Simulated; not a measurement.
# Relaxation around Cd on the Ga site in GaN

Cd on the Ga site in GaN, a crystal with space group F4̄3m: charge state −1, in a supercell of 54 atoms. The atoms were relaxed with r²SCAN.

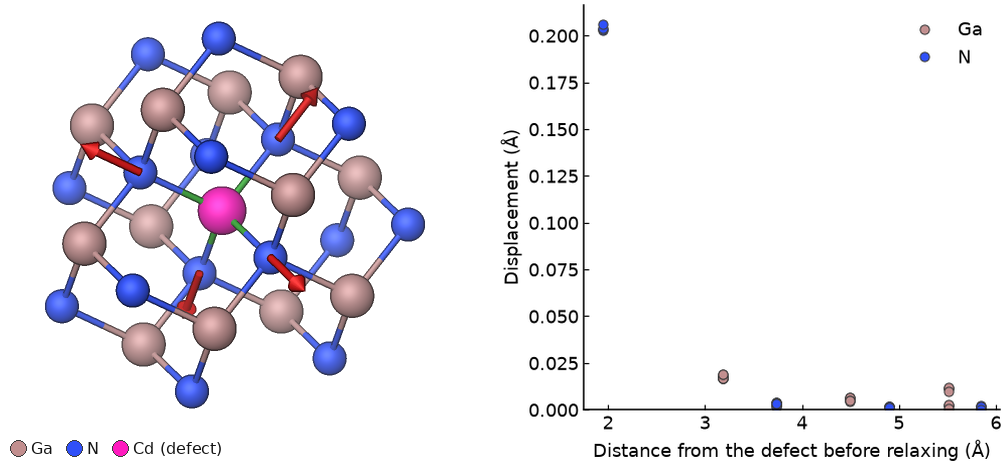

Left: the surroundings of the defect before relaxing, with arrows 7 times as long as the displacements. Right: how far each other atom moves.

The nearest neighbours of the Cd atom are four N. Their distance from it grows from 1.95 to 2.15 Å on average. The largest displacement of another atom is 0.21 Å; beyond 4.8 Å, half the shortest distance between a defect and its periodic image, no atom moves by more than 0.02 Å.

The run (relaxation of atoms, r2SCAN, CdGa26N27, 54 atoms, charge -1, k-mesh 2×2×2, cutoff 500 eV) took 5.8 min on 4 threads of Arm Neoverse V1, shared host.
